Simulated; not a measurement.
InGa₃P₄: geometry relaxation (part 1 of 2)

- system: InGa₃P₄ (P-4m2, 8 atoms in the cell)
- method: DFT, r2SCAN, plane waves, PAW, no spin polarisation

The structure was built on a prototype by a generator; it need not be a known phase. The geometry comes from this level: PBE. Figures and captions count atoms from 1; the log counts them from 0 in places.

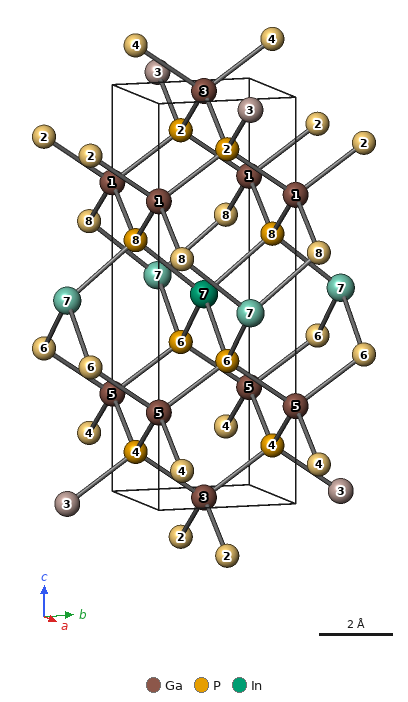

**Figure 1.** The input geometry (ball-and-stick view of the cell of the calculation, seen slightly off an axis; neighbours outside the cell are drawn fainter; atoms are numbered from 1 in the order of the input). An atom can appear more than once, as a periodic image. Near neighbours in the periodic cell (some may lie outside the picture): Ga has 4 P at 2.39 to 2.40 Å; P has 4 Ga at 2.40 Å; P has 2 Ga at 2.39 Å and 2 In at 2.54 Å; In has 4 P at 2.54 Å.

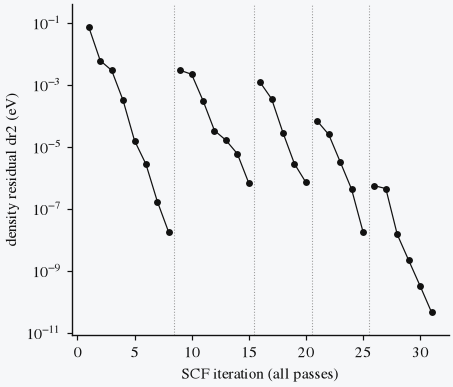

**Figure 2.** Convergence of the self-consistent field: density residual dr2 against the SCF iteration. The dotted lines part the SCF passes of the relaxation: geometry steps, rejected trials and re-solves on a re-selected basis. The 5 passes take 5 to 8 iterations each, 31 in all.

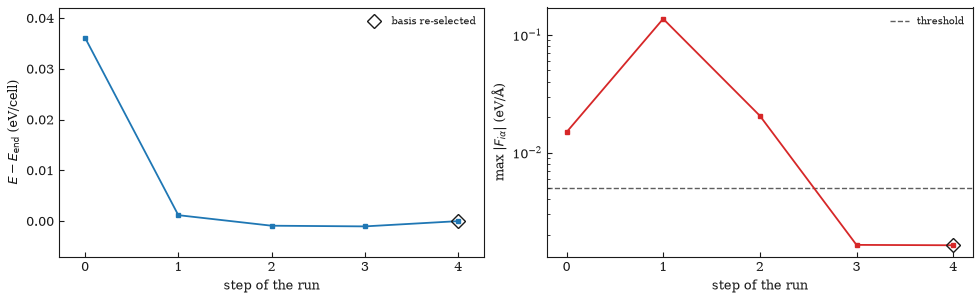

**Figure 3.** Progress of the relaxation, step by step (the first geometry is step 0 here and step 1 in the log).

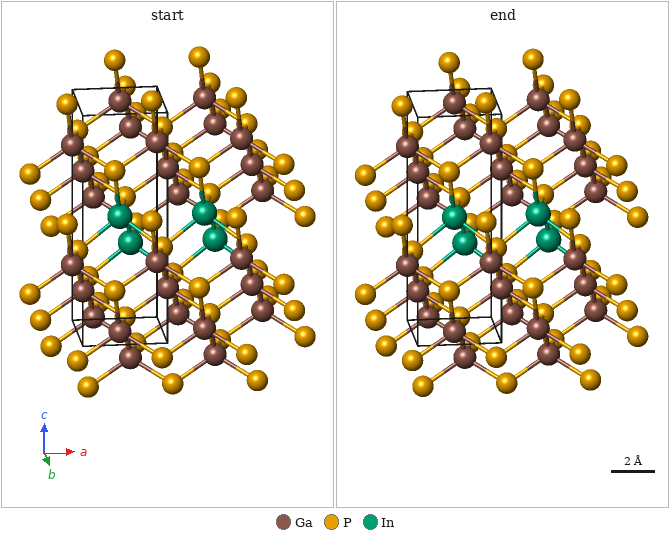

**Figure 4.** Before (left) and after (right) the relaxation, at one scale (ball-and-stick view of the cell of the calculation, repeated 2 × 2 × 1, with bonded neighbours outside it, seen at an oblique angle). The largest moves relative to the cell, 0.005 Å, are those of P6 and P8. Largest moves by element: P 0.005 Å, Ga 0.003 Å. In stays in place. The drawn cell changes as follows: a = b 3.967 → 3.927 Å (−1.0 %), c 11.275 → 11.177 Å (−0.9 %); the volume changes by −2.8 %. Distances before and after: Ga1–P8 2.394 → 2.370 Å, Ga1–P2 2.402 → 2.378 Å, In7–P8 2.541 → 2.520 Å. The space group stays P-4m2 (No. 115). The energy falls by 37.2 meV per cell of the calculation in 3 geometry steps. Largest force component: 0.015 eV/Å at the start, 0.0016 eV/Å at the end. Pressure: −2.22 GPa at the start and 0.00 GPa at the end. A last SCF at the same geometry on a re-selected plane-wave basis shifts the energy by +1.0 meV per cell of the calculation. (Atoms are counted from 1 in the order of the input.)

The input that produced these results follows, with the program's output.

Input file
```yaml
crystal:
  lattice:
    - [3.9670754861, 0.0, 0.0]
    - [0.0, 3.9670754861, 0.0]
    - [0.0, 0.0, 11.2753582676]
  atoms:
    - { symbol: Ga, position: [0.0, 0.0, 0.7597565197] }
    - { symbol: P, position: [0.0, 0.5, 0.8799512549] }
    - { symbol: Ga, position: [0.5, 0.5, 0.0] }
    - { symbol: P, position: [0.5, 0.0, 0.1200487451] }
    - { symbol: Ga, position: [0.0, 0.0, 0.2402434803] }
    - { symbol: P, position: [0.0, 0.5, 0.359123557] }
    - { symbol: In, position: [0.5, 0.5, 0.5] }
    - { symbol: P, position: [0.5, 0.0, 0.640876443] }
kpoints:
  mp_grid: { grid: [6, 6, 2] }
hamiltonian:
  xc: r2scan
scf:
  occupations: { method: fermi_dirac, width: 0.02 }
relax:
  f_tol: 0.005
  cell: {}
```

Launched with:
```bash
dft run input.yaml --threads 4 --pin off --max-ram 6451MiB --backend cpu --events-out ev --progress --plain --runs-dir out
```

The program's output
```
Engine: dft, aarch64-unknown-linux-gnu
Pseudopotentials: kind: paw
Pseudopotential: Ga, paw, valence charge 13, recommended cutoff 500 eV (meta_gga), Ga.paw
Pseudopotential: P, paw, valence charge 5, recommended cutoff 500 eV (meta_gga), P.paw
Pseudopotential: In, paw, valence charge 13, recommended cutoff 500 eV (meta_gga), In.paw
Functional definition: r2SCAN
  parameter k0 = 0.174
  parameter k1 = 0.065
  parameter a1 = 4.9479
  exchange = r2scan_x(k0 = k0, k1 = k1, a1 = a1)
  correlation = r2scan_c
Crystal: 8 atoms, lattice volume = 177.448 Å³
Basis set: ecut = 500 eV, 4481 PW (Γ), exchange–correlation on 120×120×360 points (64 copies of the dense FFT grid, shifted against one another)
Bands: 44, of which v1, the nominal top of the filled ones, is band 36 counted from 1 (35 counted from 0)
Symmetry: 8 space group operations
Space group: P-4m2 (ITA 115), of the structure as read, at distance tolerance 5.6e-5 Å
k-points: 20 of 72
Non-local potential: Ga, projectors of the file, l = 0: 2, l = 1: 2, l = 2: 3, l = 3: 1
Non-local potential: P, projectors of the file, l = 0: 2, l = 1: 2, l = 2: 2
Non-local potential: In, projectors of the file, l = 0: 2, l = 1: 2, l = 2: 2, l = 3: 2
PAW form: soft (Blöchl's): semilocal exchange-correlation on the pseudo side does not see the compensation charge
PAW frozen core: Ga, regenerated for the run's functional (the file was generated under x = pbe(κ = 0.804, μ = 0.2195149727645171), c = pbe(β = 0.06672455060314922))
PAW frozen core: P, regenerated for the run's functional (the file was generated under x = pbe(κ = 0.804, μ = 0.2195149727645171), c = pbe(β = 0.06672455060314922))
PAW frozen core: In, regenerated for the run's functional (the file was generated under x = pbe(κ = 0.804, μ = 0.2195149727645171), c = pbe(β = 0.06672455060314922))
PAW one-centre angular grid: Ga, 590 points (default); XC on 160 Gauss nodes
PAW one-centre angular grid: P, 302 points (default); XC on 160 Gauss nodes
PAW one-centre angular grid: In, 590 points (default); XC on 289 of its mesh's 2783 points in the sphere
Initial density: superposition of atomic densities (neutral atoms: chi_scale 0, normalization atom), corrected by the library's trained network
Initial wavefunctions: pseudopotential atomic-orbital guess
Functional: x = r2scan, c = r2scan; τ floored in thin density (d = 2e-4 eV/Å³)
SCF iter   1: F=—  HF=-20022.947135 eV  |F-HF|=—  |Δ(HF+E_count)|=         —  Δρ=8.18e-3  dr2=7.18e-2  dr2_τ=2.97e-2  ethr=1.77e-3  ⟨swp⟩=8.3  Hψ=3939  notcnv=0
preconditioner: auto → Resta (q_TF=auto, 2.347 Å⁻¹)  ε∞=3.7  [insulator: Δε(μ)=1.511 eV  Ē_g=14.417 eV  σ=0.020 eV  W_gap=1.00  n_scr=48 (ndim 8)  ℏωp=23.7 eV  f_vac=0.017  D(μ)=0.00/eV (n_scr^D=0)  ε∞_Penn≈3.7]
SCF iter   2: F=—  HF=-20022.975456 eV  |F-HF|=—  |Δ(HF+E_count)|=   2.83e-2  Δρ=2.25e-3  dr2=5.97e-3  dr2_τ=3.37e-4  ethr=9.97e-5  ⟨swp⟩=3.0  Hψ=1938  notcnv=0  defer=69
SCF iter   3: F=—  HF=-20022.973900 eV  |F-HF|=—  |Δ(HF+E_count)|=   1.56e-3  Δρ=1.82e-3  dr2=2.89e-3  dr2_τ=4.85e-5  ethr=8.29e-6  ⟨swp⟩=2.0  Hψ=1622  notcnv=0  defer=29
automatic band count: iteration 3 solves 42 bands in place of 44: the levels show a gap, and the empty bands left out lie too high to hold charge; the band table lists the bands solved (type scf.n_extra_bands for more)
SCF iter   4: F=—  HF=-20022.974230 eV  |F-HF|=—  |Δ(HF+E_count)|=   3.30e-4  Δρ=4.90e-4  dr2=3.11e-4  dr2_τ=4.55e-6  ethr=4.02e-6  ⟨swp⟩=1.6  Hψ=825  notcnv=0  defer=29
SCF iter   5: F=—  HF=-20022.974268 eV  |F-HF|=—  |Δ(HF+E_count)|=   3.86e-5  Δρ=8.28e-5  dr2=1.57e-5  dr2_τ=5.76e-7  ethr=4.32e-7  ⟨swp⟩=2.0  Hψ=1229  notcnv=0  defer=29
SCF iter   6: F=—  HF=-20022.974264 eV  |F-HF|=—  |Δ(HF+E_count)|=   4.26e-6  Δρ=2.49e-5  dr2=2.72e-6  dr2_τ=4.77e-8  ethr=2.18e-8  ⟨swp⟩=2.5  Hψ=1199  notcnv=0  defer=29
SCF iter   7: F=—  HF=-20022.974265 eV  |F-HF|=—  |Δ(HF+E_count)|=   7.29e-7  Δρ=7.14e-6  dr2=1.69e-7  dr2_τ=3.54e-9  ethr=3.78e-9  ⟨swp⟩=3.1  Hψ=1687  notcnv=0  defer=29
SCF iter   8: F=-20022.974265 eV  HF=-20022.974265 eV  |F-HF|=2.45e-8  |Δ(HF+E_count)|=   3.27e-9  Δρ=3.27e-6  dr2=1.70e-8  dr2_τ=7.47e-10  ethr=1.39e-10  ⟨swp⟩=5.0  Hψ=3226  notcnv=0
SCF 1 converged in 8 iterations: F = -20022.974265 eV  dr2 = 1.70e-8
  greatest PAW one-centre occupation: 0.994 electrons in one spin orbital (limit 2), on the Ga atom at site 4 (counted from 0), in its partial waves of l = 2
relax step   1: F+E_penalty+E_count = -20022.97426494 eV  Δ(F+E_penalty+E_count) = +0.000e0 eV  max|allowed force component| = 1.492e-2 eV/Å  Δτ_max = 0.0000 Å  P = -2.222 GPa  Ω = 177.448 Å³  (8 SCF iters, dr2 threshold 1.00e-7 eV, accepted)
Crystal: 8 atoms, lattice volume = 172.764 Å³
Basis set: ecut = 500 eV, 4361 PW (Γ), exchange–correlation on 120×120×360 points (64 copies of the dense FFT grid, shifted against one another)
Initial density: handed on by an earlier stage of this run
Initial wavefunctions: those handed on with the density
iter 1 solved again at ethr=4.14e-6 eV; its pass at ethr=3.10e-3 eV (dr2=2.98e-3 eV) is discarded
SCF iter   1: F=—  HF=-20022.980961 eV  |F-HF|=—  |Δ(HF+E_count)|=         —  Δρ=1.18e-3  dr2=2.90e-3  dr2_τ=7.79e-3  ethr=4.14e-6  ⟨swp⟩=2.2  Hψ=4510  notcnv=0
automatic band count: iteration 1 solves 41 bands in place of 44: the levels show a gap, and the empty bands left out lie too high to hold charge; the band table lists the bands solved (type scf.n_extra_bands for more)
preconditioner: auto → Resta (q_TF=auto, 2.358 Å⁻¹)  ε∞=4.0  [insulator: Δε(μ)=1.710 eV  Ē_g=13.827 eV  σ=0.020 eV  W_gap=1.00  n_scr=48 (ndim 8)  ℏωp=24.0 eV  f_vac=0.007  D(μ)=0.00/eV (n_scr^D=0)  ε∞_Penn≈4.0]
SCF iter   2: F=—  HF=-20023.009515 eV  |F-HF|=—  |Δ(HF+E_count)|=   2.86e-2  Δρ=9.13e-4  dr2=2.16e-3  dr2_τ=1.63e-5  ethr=4.03e-6  ⟨swp⟩=3.8  Hψ=1911  notcnv=0
SCF iter   3: F=—  HF=-20023.009224 eV  |F-HF|=—  |Δ(HF+E_count)|=   2.90e-4  Δρ=3.56e-4  dr2=3.03e-4  dr2_τ=6.27e-6  ethr=3.01e-6  ⟨swp⟩=2.0  Hψ=1094  notcnv=0
SCF iter   4: F=—  HF=-20023.009238 eV  |F-HF|=—  |Δ(HF+E_count)|=   1.37e-5  Δρ=1.49e-4  dr2=3.30e-5  dr2_τ=4.16e-7  ethr=4.20e-7  ⟨swp⟩=3.0  Hψ=1710  notcnv=0
SCF iter   5: F=—  HF=-20023.009240 eV  |F-HF|=—  |Δ(HF+E_count)|=   1.93e-6  Δρ=7.74e-5  dr2=1.61e-5  dr2_τ=1.50e-7  ethr=4.59e-8  ⟨swp⟩=2.0  Hψ=1537  notcnv=0
SCF iter   6: F=—  HF=-20023.009234 eV  |F-HF|=—  |Δ(HF+E_count)|=   6.18e-6  Δρ=5.33e-5  dr2=5.89e-6  dr2_τ=4.96e-8  ethr=2.24e-8  ⟨swp⟩=2.0  Hψ=1406  notcnv=0
SCF iter   7: F=-20023.009233 eV  HF=-20023.009233 eV  |F-HF|=2.30e-7  |Δ(HF+E_count)|=   3.85e-7  Δρ=1.78e-5  dr2=6.71e-7  dr2_τ=5.32e-9  ethr=1.11e-9  ⟨swp⟩=3.8  Hψ=3270  notcnv=0
SCF 2 converged in 7 iterations: F = -20023.009233 eV  dr2 = 6.71e-7
  greatest PAW one-centre occupation: 0.993 electrons in one spin orbital (limit 2), on the Ga atom at site 0 (counted from 0), in its partial waves of l = 2
relax step   2: F+E_penalty+E_count = -20023.00923311 eV  Δ(F+E_penalty+E_count) = -3.497e-2 eV  max|allowed force component| = 1.374e-1 eV/Å  Δτ_max = 0.0094 Å  P = -0.147 GPa  Ω = 172.764 Å³  energy of the carried Pulay correction = +1.001e-3 eV  (7 SCF iters, dr2 threshold 8.00e-7 eV, accepted)
Crystal: 8 atoms, lattice volume = 172.320 Å³
iter 1 solved again at ethr=1.59e-6 eV; its pass at ethr=3.10e-3 eV (dr2=1.15e-3 eV) is discarded
```

Timing: the r2SCAN relaxation behind this (8 atoms in its input) took 34 s (wall time) on 4 threads of Arm Neoverse V1, with a peak memory of 0.82 GiB. The host was shared, so the time is rough. The program was a development build.
